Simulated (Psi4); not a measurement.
# Single-point calculation of ZnH2O2

ZnH2O2, computed with MP2/def2-TZVPP, RHF (Psi4 1.11).

The geometry was optimised with TPSS/def2-TZVP.

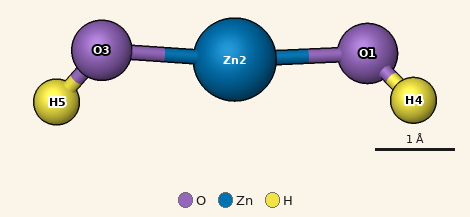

The structure (ball-and-stick view, seen at a tilt; atoms are numbered from 1 in the order of the input). Sticks mark near contacts.

Input (calc.py)
```python
import psi4

psi4.set_memory('1600 MB')
psi4.set_num_threads(1)
psi4.set_output_file('output.dat', False)

molecule = psi4.geometry("""
O     -0.711963    -0.283530    -1.628681
Zn     0.043489    -0.180312    -0.023636
O      0.837407    -0.266691     1.563741
H     -1.554254     0.193456    -1.681180
H      1.431699     0.480882     1.730103
""")

psi4.set_options(dict(basis='def2-TZVPP', num_frozen_docc=7))

e = psi4.energy("mp2")
print(f'mp2 energy: {e:.10f} Eh')
```

Run on 1 thread of AMD EPYC (Zen 3), 16 GiB of memory available, shared host.

Run as:
```bash
python calc.py
```

Output
```
Psi4 1.11 release

    SCF Algorithm Type (re)set to DF.

   => Loading Basis Set <=

    Name: DEF2-TZVPP
    Role: ORBITAL
    Keyword: BASIS

         ---------------------------------------------------------
                                   SCF
                              RHF Reference
                        1 Threads,   1525 MiB Core
         ---------------------------------------------------------

  ==> Geometry <==

    Molecular point group: c1
    Full point group: C1

    Geometry (in Angstrom), charge = 0, multiplicity = 1:

       Center              X                  Y                   Z               Mass
    ------------   -----------------  -----------------  -----------------  -----------------
         O           -0.759578097368    -0.082903149241    -1.603149343285    15.994914619570
         ZN          -0.004126097368     0.020314850759     0.001895656715    63.929142010000
         O            0.789791902632    -0.066064149241     1.589272656715    15.994914619570
         H           -1.601869097368     0.394082850759    -1.655648343285     1.007825032230
         H            1.384083902632     0.681508850759     1.755634656715     1.007825032230

  Running in c1 symmetry.

  Rotational constants: A =     11.11257  B =      0.15173  C =      0.15154 [cm^-1]
  Rotational constants: A = 333146.44584  B =   4548.63991  C =   4543.12502 [MHz]
  Nuclear repulsion =  177.039327735047749

  Charge       = 0
  Multiplicity = 1
  Electrons    = 48
  Nalpha       = 24
  Nbeta        = 24

  ==> Algorithm <==

  SCF Algorithm Type is DF.
  DIIS enabled.
  MOM disabled.
  Fractional occupation disabled.
  Guess Type is SAD.
  Energy threshold   = 1.00e-08
  Density threshold  = 1.00e-08
  Integral threshold = 1.00e-12

  ==> Primary Basis <==

  Basis Set: DEF2-TZVPP
    Blend: DEF2-TZVPP
    Number of shells: 52
    Number of basis functions: 154
    Number of Cartesian functions: 182
    Spherical Harmonics?: true
    Max angular momentum: 4

   => Loading Basis Set <=

    Name: (DEF2-TZVPP AUX)
    Role: JKFIT
    Keyword: DF_BASIS_SCF

  ==> Integral Setup <==

  DFHelper Memory: AOs need 0.084 GiB; user supplied 1.118 GiB.
  SCF_SUBTYPE=INCORE selected. In-core MEM_DF algorithm will be used.
  Using in-core AOs.

  ==> MemDFJK: Density-Fitted J/K Matrices <==

    J tasked:                   Yes
    K tasked:                   Yes
    wK tasked:                   No
    Memory [MiB]:              1144
    Algorithm:                 Core
    Schwarz Cutoff:           1E-12
    Mask sparsity (%):       5.8104
    Fitting Condition:        1E-10

   => Auxiliary Basis Set <=

  Basis Set: (DEF2-TZVPP AUX)
    Blend: DEF2-UNIVERSAL-JKFIT
    Number of shells: 120
    Number of basis functions: 454
    Number of Cartesian functions: 603
    Spherical Harmonics?: true
    Max angular momentum: 6

  Minimum eigenvalue in the overlap matrix is 2.3856945349E-03.
  Reciprocal condition number of the overlap matrix is 4.4401960663E-04.
    Using symmetric orthogonalization.

  ==> Pre-Iterations <==

  SCF Guess: Superposition of Atomic Densities via on-the-fly atomic UHF (no occupation information).

   -------------------------
    Irrep   Nso     Nmo
   -------------------------
     A        154     154
   -------------------------
    Total     154     154
   -------------------------

  ==> Iterations <==

                           Total Energy        Delta E     RMS |[F,P]|

   @DF-RHF iter SAD: -1924.33623667859251   -1.92434e+03   0.00000e+00
   @DF-RHF iter   1: -1926.86314296672344   -2.52691e+00   2.32997e-02 ADIIS/DIIS
   @DF-RHF iter   2: -1887.27149187159193    3.95917e+01   5.82392e-02 ADIIS/DIIS
   @DF-RHF iter   3: -1928.69015865174629   -4.14187e+01   4.86335e-03 ADIIS/DIIS
   @DF-RHF iter   4: -1928.78440227307897   -9.42436e-02   6.09368e-04 ADIIS/DIIS
   @DF-RHF iter   5: -1928.78846877490832   -4.06650e-03   2.54984e-04 ADIIS/DIIS
   @DF-RHF iter   6: -1928.78921468283875   -7.45908e-04   1.18615e-04 ADIIS/DIIS
   @DF-RHF iter   7: -1928.78942249897773   -2.07816e-04   4.06272e-05 DIIS
   @DF-RHF iter   8: -1928.78945595006030   -3.34511e-05   7.36228e-06 DIIS
   @DF-RHF iter   9: -1928.78945792596005   -1.97590e-06   1.94229e-06 DIIS
   @DF-RHF iter  10: -1928.78945801967757   -9.37175e-08   5.28029e-07 DIIS
   @DF-RHF iter  11: -1928.78945802931503   -9.63746e-09   2.32092e-07 DIIS
   @DF-RHF iter  12: -1928.78945803030524   -9.90212e-10   3.11200e-08 DIIS
   @DF-RHF iter  13: -1928.78945803034162   -3.63798e-11   1.09610e-08 DIIS
   @DF-RHF iter  14: -1928.78945803035117   -9.54969e-12   2.76772e-09 DIIS
  Energy and wave function converged.

  ==> Post-Iterations <==

    Orbital Energies [Eh]
    ---------------------

    Doubly Occupied:

       1A   -353.336134     2A    -44.396129     3A    -38.962508
       4A    -38.962480     5A    -38.956062     6A    -20.524418
       7A    -20.524415     8A     -5.676052     9A     -3.882909
      10A     -3.882857    11A     -3.879104    12A     -1.278193
      13A     -1.265871    14A     -0.833127    15A     -0.832463
      16A     -0.828506    17A     -0.828476    18A     -0.819381
      19A     -0.612411    20A     -0.609122    21A     -0.492465
      22A     -0.479817    23A     -0.464358    24A     -0.464033

    Virtual:

      25A      0.053690    26A      0.086933    27A      0.092822
      28A      0.138255    29A      0.205096    30A      0.243148
      31A      0.272053    32A      0.321045    33A      0.322458
      34A      0.335755    35A      0.345115    36A      0.467472
      37A      0.470132    38A      0.559335    39A      0.617758
      40A      0.628075    41A      0.640441    42A      0.720978
      43A      0.722847    44A      0.734329    45A      0.738848
      46A      0.795893    47A      0.804813    48A      0.888993
      49A      0.935289    50A      0.966823    51A      0.977425
      52A      1.133536    53A      1.137546    54A      1.377619
      55A      1.394531    56A      1.400274    57A      1.402045
      58A      1.415201    59A      1.471080    60A      1.679965
      61A      1.887896    62A      1.912769    63A      1.945464
      64A      2.062572    65A      2.078565    66A      2.148120
      67A      2.196575    68A      2.205710    69A      2.234603
      70A      2.404360    71A      2.573962    72A      2.684554
      73A      2.746921    74A      2.755203    75A      2.825260
      76A      3.061291    77A      3.063337    78A      3.212682
      79A      3.249689    80A      3.384060    81A      3.519061
      82A      3.553647    83A      3.558881    84A      3.671746
      85A      3.682740    86A      3.713006    87A      3.804341
      88A      3.922145    89A      3.956344    90A      4.054477
      91A      4.058183    92A      4.202772    93A      4.207614
      94A      4.223562    95A      4.240243    96A      4.242515
      97A      4.256934    98A      4.328670    99A      4.362493
     100A      4.498808   101A      4.546195   102A      4.552565
     103A      4.597563   104A      4.758088   105A      4.760315
     106A      5.212663   107A      5.253251   108A      5.341191
     109A      5.357664   110A      5.432352   111A      5.438157
     112A      5.671139   113A      5.685269   114A      5.741153
     115A      5.762841   116A      5.885886   117A      5.903470
     118A      5.921526   119A      5.978003   120A      5.991779
     121A      6.905550   122A      6.910850   123A      6.926263
     124A      6.930873   125A      7.004013   126A      7.004123
     127A      7.092270   128A      7.118983   129A      7.120426
     130A      7.128995   131A      7.353842   132A      7.398548
     133A      7.658796   134A      7.659807   135A      7.820225
     136A      7.831860   137A     15.011038   138A     15.011038
     139A     15.018140   140A     15.018141   141A     15.023005
     142A     15.023068   143A     15.032255   144A     15.032956
     145A     15.076995   146A     15.867494   147A     15.867506
     148A     15.878414   149A     15.879708   150A     15.937962
     151A     15.946288   152A     16.112839   153A     45.028452
     154A     45.095855

    Final Occupation by Irrep:
              A
    DOCC [    24 ]
    NA   [    24 ]
    NB   [    24 ]

  @DF-RHF Final Energy: -1928.78945803035117

   => Energetics <=

    Nuclear Repulsion Energy =            177.0393277350477490
    One-Electron Energy =               -3046.0749924142919554
    Two-Electron Energy =                 940.2462066488931214
    Total Energy =                      -1928.7894580303511702

Computation Completed

Properties will be evaluated at   0.000000,   0.000000,   0.000000 [a0]

Properties computed using the SCF density matrix

 Multipole Moments:

 ------------------------------------------------------------------------------------
     Multipole            Electronic (a.u.)      Nuclear  (a.u.)        Total (a.u.)
 ------------------------------------------------------------------------------------

 L = 1.  Multiply by 2.5417464519 to convert [e a0] to [Debye]
 Dipole X            :          0.0109094           -0.1887037           -0.1777943
 Dipole Y            :         -0.0546396            0.9321997            0.8775601
 Dipole Z            :         -0.0049958            0.0866298            0.0816340
 Magnitude           :                                                    0.8991033

 ------------------------------------------------------------------------------------

	total time  =          3 seconds =       0.05 minutes

  //>>>>>>>>>>>>>>>>>>>>>>>>>>>>>>>>>>>//
  //               DFMP2               //
  //<<<<<<<<<<<<<<<<<<<<<<<<<<<<<<<<<<<//

   => Loading Basis Set <=

    Name: (DEF2-TZVPP AUX)
    Role: RIFIT
    Keyword: DF_BASIS_MP2

	 --------------------------------------------------------
	                          DF-MP2
	      2nd-Order Density-Fitted Moller-Plesset Theory
	              RMP2 Wavefunction,   1 Threads

	 --------------------------------------------------------

   => Auxiliary Basis Set <=

  Basis Set: (DEF2-TZVPP AUX)
    Blend: DEF2-TZVPP-RI
    Number of shells: 107
    Number of basis functions: 431
    Number of Cartesian functions: 583
    Spherical Harmonics?: true
    Max angular momentum: 6

	 --------------------------------------------------------
	                 NBF =   154, NAUX =   431
	 --------------------------------------------------------
	   CLASS    FOCC     OCC    AOCC    AVIR     VIR    FVIR
	   PAIRS       7      24      17     130     130       0
	 --------------------------------------------------------

	-----------------------------------------------------------
	 ==================> DF-MP2 Energies <====================
	-----------------------------------------------------------
	 Reference Energy          =   -1928.7894580303511702 [Eh]
	 Singles Energy            =      -0.0000000000000000 [Eh]
	 Same-Spin Energy          =      -0.4114835543229324 [Eh]
	 Opposite-Spin Energy      =      -0.9219025225772276 [Eh]
	 Correlation Energy        =      -1.3333860769001600 [Eh]
	 Total Energy              =   -1930.1228441072512396 [Eh]
	-----------------------------------------------------------
	 ================> DF-SCS-MP2 Energies <==================
	-----------------------------------------------------------
	 SCS Same-Spin Scale       =       0.3333333333333333 [-]
	 SCS Opposite-Spin Scale   =       1.2000000000000000 [-]
	 SCS Same-Spin Energy      =      -0.1371611847743108 [Eh]
	 SCS Opposite-Spin Energy  =      -1.1062830270926731 [Eh]
	 SCS Correlation Energy    =      -1.2434442118669840 [Eh]
	 SCS Total Energy          =   -1930.0329022422181424 [Eh]
	-----------------------------------------------------------

	total time  =          1 seconds =       0.02 minutes
```

Standard output
```
mp2 energy: -1930.1228441073 Eh
```

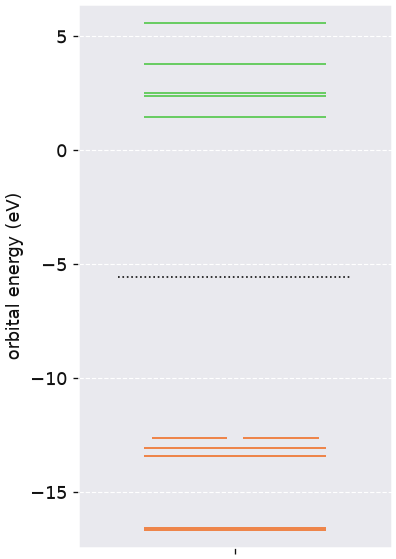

Orbital energies near the frontier (SCF reference); the dotted line parts filled from empty levels, and levels within 0.02 eV of each other stand side by side. Highest filled −12.63 eV, lowest empty 1.46 eV, 14.09 eV apart.

Key numbers

- outcome: converged
- total energy: −1930.122844 hartree
- SCF energy: −1928.789458 hartree
- MP2 energy: −1930.122844 hartree
- correlation energy: −1.333386 hartree
- basis functions: 154
- HOMO of the SCF reference: −12.63 eV
- LUMO of the SCF reference: 1.46 eV
- wall time: 6.3 s
- peak memory: 0.3 GiB
